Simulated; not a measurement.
Geometry relaxation, with input and output: C7H6N2

The run: geometry relaxation of C7H6N2. Method and program: RKS PBE0-D4/def2-SVP.

Figures and captions count atoms from 1; the log counts them from 0 in places.

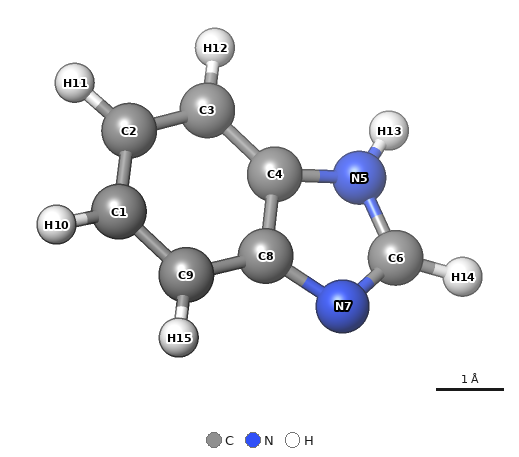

The structure as given in the input (ball-and-stick view, seen at a tilt; atoms are numbered from 1 in the order of the input). Bond lengths as drawn: C–C 1.38 to 1.41 Å, C–H 1.08 Å, C–N 1.30 to 1.38 Å and H–N 1.00 Å.

Input
```yaml
crystal:
  periodic: [false, false, false]
  atoms:
    - { symbol: C, position_ang: [-2.20794628, -0.35946793, 0.00192697] }
    - { symbol: C, position_ang: [-1.99434007, 1.02489107, 0.0384094] }
    - { symbol: C, position_ang: [-0.71984376, 1.56067959, 0.04580432] }
    - { symbol: C, position_ang: [0.33425603, 0.65813545, 0.01527405] }
    - { symbol: "N", position_ang: [1.69887043, 0.81398399, 0.01182153] }
    - { symbol: C, position_ang: [2.24039336, -0.43835751, -0.02535552] }
    - { symbol: "N", position_ang: [1.3541698, -1.3875794, -0.04620834] }
    - { symbol: C, position_ang: [0.13871074, -0.73472943, -0.02154519] }
    - { symbol: C, position_ang: [-1.15386998, -1.25148482, -0.02832399] }
    - { symbol: H, position_ang: [-3.22500493, -0.73360999, -0.00249577] }
    - { symbol: H, position_ang: [-2.84872899, 1.69119792, 0.06140958] }
    - { symbol: H, position_ang: [-0.56060957, 2.63239615, 0.07410626] }
    - { symbol: H, position_ang: [2.20617991, 1.68006376, 0.03261133] }
    - { symbol: H, position_ang: [3.31121067, -0.5877537, -0.03547778] }
    - { symbol: H, position_ang: [-1.31401737, -2.32241514, -0.05659684] }
basis:
  gaussian: { orbitals: def2-SVP }
hamiltonian:
  xc: pbe0
  dispersion: d4
relax:
  f_tol: 0.004
  max_steps: 80
```

Run on 4 threads of Intel Xeon @ 2.50GHz (Skylake/Cascade Lake), 189 GiB of memory available, shared host.

Command:
```bash
dft run input.yaml --threads 4 --pin off --max-ram 10240MiB --backend cpu --events-out ev --progress --plain --runs-dir out
```

What the program printed
```
The last accepted step is kept in [file] (removed where the run ends without a failure and the disk answers)
Engine: dft, x86_64-unknown-linux-gnu
Functional definition: PBE0
  parameter a = 0.25
  parameter kappa = 0.804
  parameter beta = 0.06672455060314922
  exchange = (1 - a)*pbe_x(kappa = kappa, mu = beta*pi^2/3) + a*exact_x
  correlation = pbe_c(beta = beta)
1830 factors; integrals over basis functions are off by at most 4.3e-4 eV
mean field evaluation 1: about -10309.6581 eV, gradient 5.5e1 eV
mean field evaluation 2: about -10308.0710 eV, gradient 6.2e1 eV
mean field evaluation 4: about -10317.3903 eV, gradient 4.0e0 eV
mean field evaluation 8: about -10317.5206 eV, gradient 4.9e-1 eV
mean field evaluation 16: about -10317.5212 eV, gradient 1.4e-4 eV
mean field -10317.52122322 eV, -379.1619114861 hartree, gradient 1.7e-5 eV, S^2 0.000000; 0 other end points of the search recorded, 0 dependent functions left out
the calculation of the forces begins
reference -10317.52125027 eV, -379.1619124803 hartree; 31, 31 occupied and 125, 125 virtual orbitals, 1830 factors
relax step   1: F+E_penalty+E_count = -10317.91424267 eV  Δ(F+E_penalty+E_count) = +0.000e0 eV  max|allowed force component| = 3.844e-1 eV/Å  Δτ_max = 0.0000 Å  (31 SCF iters, accepted)
these checks for a lower state are left out or cut short: starts, cluster_reference, orbital_swaps, neighbouring_geometries, increment
1830 factors; integrals over basis functions are off by at most 4.3e-4 eV
mean field -10317.53886917 eV, -379.1625599630 hartree, gradient 1.3e-5 eV, S^2 0.000000; 0 other end points of the search recorded, 0 dependent functions left out
the calculation of the forces begins
reference -10317.53889638 eV, -379.1625609631 hartree; 31, 31 occupied and 125, 125 virtual orbitals, 1830 factors
relax step   2: F+E_penalty+E_count = -10317.93093710 eV  Δ(F+E_penalty+E_count) = -1.669e-2 eV  max|allowed force component| = 1.172e-1 eV/Å  Δτ_max = 0.0139 Å  (34 SCF iters, accepted)
these checks for a lower state are left out or cut short: starts, cluster_reference, orbital_swaps, neighbouring_geometries, increment
1830 factors; integrals over basis functions are off by at most 4.3e-4 eV
mean field evaluation 32: about -10317.5404 eV, gradient 2.3e-5 eV
mean field -10317.54038830 eV, -379.1626157898 hartree, gradient 2.3e-5 eV, S^2 0.000000; 0 other end points of the search recorded, 0 dependent functions left out
the calculation of the forces begins
reference -10317.54041556 eV, -379.1626167918 hartree; 31, 31 occupied and 125, 125 virtual orbitals, 1830 factors
relax step   3: F+E_penalty+E_count = -10317.93213200 eV  Δ(F+E_penalty+E_count) = -1.195e-3 eV  max|allowed force component| = 2.391e-2 eV/Å  Δτ_max = 0.0044 Å  (27 SCF iters, accepted)
these checks for a lower state are left out or cut short: starts, cluster_reference, orbital_swaps, neighbouring_geometries, increment
1830 factors; integrals over basis functions are off by at most 4.3e-4 eV
mean field -10317.54040752 eV, -379.1626164965 hartree, gradient 4.5e-5 eV, S^2 0.000000; 0 other end points of the search recorded, 0 dependent functions left out
the calculation of the forces begins
reference -10317.54043479 eV, -379.1626174984 hartree; 31, 31 occupied and 125, 125 virtual orbitals, 1830 factors
relax step   4: F+E_penalty+E_count = -10317.93214802 eV  Δ(F+E_penalty+E_count) = -1.602e-5 eV  max|allowed force component| = 8.652e-3 eV/Å  Δτ_max = 0.0003 Å  (22 SCF iters, accepted)
these checks for a lower state are left out or cut short: starts, cluster_reference, orbital_swaps, neighbouring_geometries, increment
1830 factors; integrals over basis functions are off by at most 4.3e-4 eV
mean field -10317.54040640 eV, -379.1626164552 hartree, gradient 2.8e-5 eV, S^2 0.000000; 0 other end points of the search recorded, 0 dependent functions left out
the calculation of the forces begins
reference -10317.54043367 eV, -379.1626174571 hartree; 31, 31 occupied and 125, 125 virtual orbitals, 1830 factors
relax step   5: F+E_penalty+E_count = -10317.93215223 eV  Δ(F+E_penalty+E_count) = -4.202e-6 eV  max|allowed force component| = 1.689e-3 eV/Å  Δτ_max = 0.0004 Å  (22 SCF iters, accepted)
```

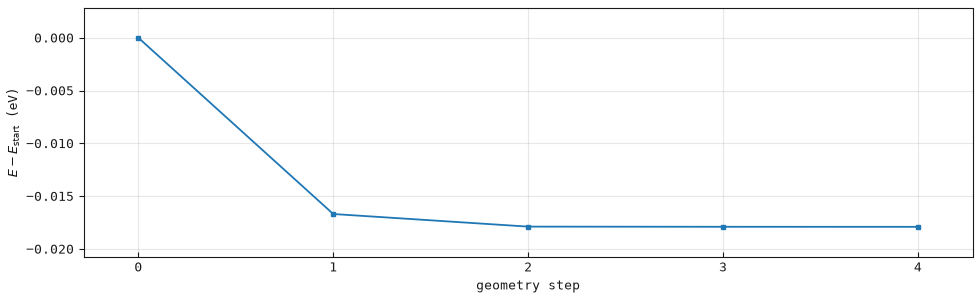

Progress of the relaxation, step by step (the first geometry is step 0 here and step 1 in the log).

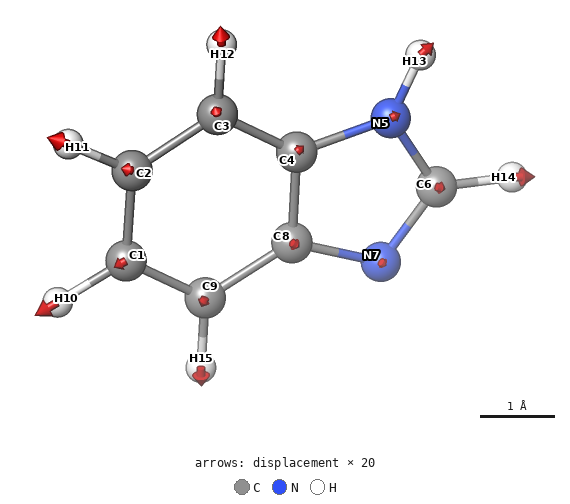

The starting structure with the displacements as red arrows, magnified 20 times (ball-and-stick view, seen at a tilt). The two geometries are laid on each other by the best rigid fit. The atom that moves furthest after the best rigid fit is H10 (0.018 Å). Largest moves by element: H 0.018 Å, C 0.010 Å, N 0.008 Å. Among the contacts that change: C1–H10 1.084 → 1.092 Å, C4–C8 1.407 → 1.416 Å, C3–C4 1.388 → 1.396 Å, C1–C2 1.401 → 1.408 Å. Over 4 geometry steps the energy falls by 0.018 eV. Largest force component: 0.38 eV/Å at the start, 0.0017 eV/Å at the end. (Atoms are counted from 1 in the order of the input.)

```
1830 factors; integrals over basis functions are off by at most 4.3e-4 eV
mean field -10317.54040640 eV, -379.1626164552 hartree, gradient 2.8e-5 eV, S^2 0.000000; 1 other end points of the search recorded, 0 dependent functions left out
the calculation of the forces begins
reference -10317.54043367 eV, -379.1626174571 hartree; 31, 31 occupied and 125, 125 virtual orbitals, 1830 factors
Total energy: -10317.93217949 eV, -379.1770138506 hartree
Atom 0 at    -2.217182    -0.362288     0.001906 Å, force     0.000039    -0.000083    -0.000226 eV/Å
Atom 1 at    -2.002273     1.028940     0.038527 Å, force     0.000140     0.000066     0.000660 eV/Å
Atom 2 at    -0.721374     1.567669     0.045987 Å, force     0.000026    -0.000013    -0.000060 eV/Å
Atom 3 at     0.339924     0.661647     0.015323 Å, force     0.000178    -0.000615     0.000526 eV/Å
Atom 4 at     1.706247     0.815579     0.011850 Å, force     0.000743    -0.000299    -0.000378 eV/Å
Atom 5 at     2.246740    -0.442069    -0.025503 Å, force    -0.000525    -0.001564     0.000311 eV/Å
Atom 6 at     1.357674    -1.391814    -0.046347 Å, force     0.000671    -0.000017     0.000022 eV/Å
Atom 7 at     0.143542    -0.739867    -0.021705 Å, force    -0.001064     0.001689    -0.000483 eV/Å
Atom 8 at    -1.157239    -1.257872    -0.028471 Å, force    -0.000068    -0.000296    -0.000042 eV/Å
Atom 9 at    -3.242357    -0.739759    -0.002553 Å, force     0.000129     0.000121    -0.000051 eV/Å
Atom 10 at    -2.863466     1.700870     0.061775 Å, force     0.000147    -0.000065    -0.000229 eV/Å
Atom 11 at    -0.560227     2.647517     0.074527 Å, force    -0.000113    -0.000100    -0.000090 eV/Å
Atom 12 at     2.216539     1.687166     0.032745 Å, force    -0.000516     0.000300    -0.000071 eV/Å
Atom 13 at     3.327833    -0.592211    -0.035691 Å, force    -0.000113     0.000777    -0.000008 eV/Å
Atom 14 at    -1.314950    -2.337559    -0.057010 Å, force     0.000325     0.000098     0.000119 eV/Å
Dipole moment:     0.285593     0.675599     0.016822 e Å
```

Trajectory as extended XYZ (Å, eV, eV/Å), 5 frames, from step=1 to step=5
```
15
Properties=species:S:1:pos:R:3:forces:R:3 step=1 energy=-10317.91424
C    -2.2079   -0.3595    0.0019   -0.0615   0.0116   0.0006
C    -1.9943    1.0249    0.0384   -0.0538  -0.0036   0.0004
C    -0.7198    1.5607    0.0458   -0.0081   0.0838   0.0023
C     0.3343    0.6581    0.0153    0.2639   0.1334   0.0023
N     1.6989    0.8140    0.0118   -0.0694  -0.0393  -0.0007
C     2.2404   -0.4384   -0.0254   -0.2185  -0.0381   0.0002
N     1.3542   -1.3876   -0.0462   -0.1069  -0.1295  -0.0029
C     0.1387   -0.7347   -0.0215    0.3175  -0.2693  -0.0094
C    -1.1539   -1.2515   -0.0283   -0.0521  -0.0590  -0.0013
H    -3.2250   -0.7336   -0.0025   -0.3042  -0.1112  -0.0014
H    -2.8487    1.6912    0.0614   -0.2564   0.1992   0.0068
H    -0.5606    2.6324    0.0741    0.0528   0.3000   0.0078
H     2.2062    1.6801    0.0326    0.1378   0.2681   0.0065
H     3.3112   -0.5878   -0.0355    0.3844  -0.0428  -0.0033
H    -1.3140   -2.3224   -0.0566   -0.0256  -0.3033  -0.0081
15
Properties=species:S:1:pos:R:3:forces:R:3 step=2 energy=-10317.93094
C    -2.2150   -0.3615    0.0019   -0.0074  -0.0075  -0.0001
C    -2.0004    1.0279    0.0386   -0.0031   0.0034   0.0000
C    -0.7207    1.5656    0.0460   -0.0205   0.0179   0.0006
C     0.3384    0.6601    0.0153    0.0721   0.0782   0.0015
N     1.7044    0.8153    0.0118   -0.0210   0.0032   0.0004
C     2.2452   -0.4404   -0.0254   -0.0431  -0.0451  -0.0011
N     1.3574   -1.3909   -0.0463   -0.0490  -0.0069   0.0000
C     0.1420   -0.7383   -0.0217    0.1172  -0.1145  -0.0036
C    -1.1562   -1.2565   -0.0284   -0.0404  -0.0031   0.0001
H    -3.2382   -0.7381   -0.0026   -0.0724  -0.0273  -0.0003
H    -2.8599    1.6984    0.0617   -0.0607   0.0491   0.0017
H    -0.5601    2.6435    0.0744    0.0152   0.0724   0.0019
H     2.2143    1.6856    0.0327    0.0243   0.0592   0.0015
H     3.3238   -0.5910   -0.0356    0.0884  -0.0044  -0.0006
H    -1.3157   -2.3338   -0.0569    0.0004  -0.0746  -0.0021
15
Properties=species:S:1:pos:R:3:forces:R:3 step=3 energy=-10317.93213
C    -2.2171   -0.3623    0.0019    0.0022  -0.0028  -0.0001
C    -2.0022    1.0290    0.0386    0.0026  -0.0003   0.0002
C    -0.7212    1.5676    0.0460   -0.0076  -0.0024   0.0000
C     0.3398    0.6614    0.0153    0.0074   0.0196   0.0007
N     1.7062    0.8158    0.0118   -0.0053  -0.0017  -0.0001
C     2.2467   -0.4416   -0.0255    0.0077  -0.0191  -0.0004
N     1.3582   -1.3920   -0.0463   -0.0190   0.0187   0.0007
C     0.1434   -0.7398   -0.0217    0.0205  -0.0239  -0.0010
C    -1.1571   -1.2580   -0.0285   -0.0127   0.0069   0.0002
H    -3.2423   -0.7398   -0.0026    0.0002   0.0002   0.0000
H    -2.8635    1.7008    0.0618    0.0003   0.0004  -0.0001
H    -0.5602    2.6475    0.0745    0.0017  -0.0003  -0.0001
H     2.2167    1.6873    0.0327   -0.0033   0.0008   0.0000
H     3.3277   -0.5923   -0.0357    0.0006   0.0051   0.0001
H    -1.3156   -2.3376   -0.0570    0.0046  -0.0011   0.0000
15
Properties=species:S:1:pos:R:3:forces:R:3 step=4 energy=-10317.93215
C    -2.2171   -0.3623    0.0019    0.0006  -0.0013   0.0000
C    -2.0023    1.0290    0.0386    0.0010   0.0001  -0.0003
C    -0.7213    1.5677    0.0460   -0.0030  -0.0015   0.0000
C     0.3399    0.6616    0.0154    0.0028   0.0070  -0.0001
N     1.7063    0.8157    0.0118   -0.0017  -0.0024   0.0001
C     2.2467   -0.4419   -0.0255    0.0055  -0.0087  -0.0004
N     1.3579   -1.3919   -0.0463   -0.0081   0.0083   0.0002
C     0.1435   -0.7399   -0.0217    0.0058  -0.0077   0.0000
C    -1.1572   -1.2580   -0.0285   -0.0049   0.0029   0.0001
H    -3.2423   -0.7398   -0.0026    0.0010   0.0005   0.0000
H    -2.8635    1.7008    0.0617    0.0010  -0.0004   0.0001
H    -0.5603    2.6476    0.0745    0.0006  -0.0010   0.0000
H     2.2167    1.6872    0.0327   -0.0020   0.0002   0.0000
H     3.3278   -0.5924   -0.0357   -0.0010   0.0034   0.0001
H    -1.3153   -2.3376   -0.0570    0.0025   0.0004  -0.0001
15
Properties=species:S:1:pos:R:3:forces:R:3 step=5 energy=-10317.93215
C    -2.2172   -0.3623    0.0019    0.0000  -0.0001  -0.0002
C    -2.0023    1.0289    0.0385    0.0001   0.0001   0.0007
C    -0.7214    1.5677    0.0460    0.0000   0.0000  -0.0001
C     0.3399    0.6616    0.0153    0.0002  -0.0006   0.0005
N     1.7062    0.8156    0.0118    0.0007  -0.0003  -0.0004
C     2.2467   -0.4421   -0.0255   -0.0005  -0.0016   0.0003
N     1.3577   -1.3918   -0.0463    0.0007   0.0000   0.0000
C     0.1435   -0.7399   -0.0217   -0.0011   0.0017  -0.0005
C    -1.1572   -1.2579   -0.0285   -0.0001  -0.0003   0.0000
H    -3.2424   -0.7398   -0.0026    0.0001   0.0001  -0.0001
H    -2.8635    1.7009    0.0618    0.0001  -0.0001  -0.0002
H    -0.5602    2.6475    0.0745   -0.0001  -0.0001  -0.0001
H     2.2165    1.6872    0.0327   -0.0005   0.0003  -0.0001
H     3.3278   -0.5922   -0.0357   -0.0001   0.0008   0.0000
H    -1.3150   -2.3376   -0.0570    0.0003   0.0001   0.0001
```

Results in brief

| quantity | value |
| --- | --- |
| outcome | converged |
| total energy | −10317.9322 eV |
| mean-field energy | −10317.5404 eV |
| SCF solution under orbital rotations | stable |
| largest force (length of the vector) at the end | 0.002 eV/Å |
| wall time | 89 s (CPU time 3.5 min) |
| peak memory | 0.54 GiB |
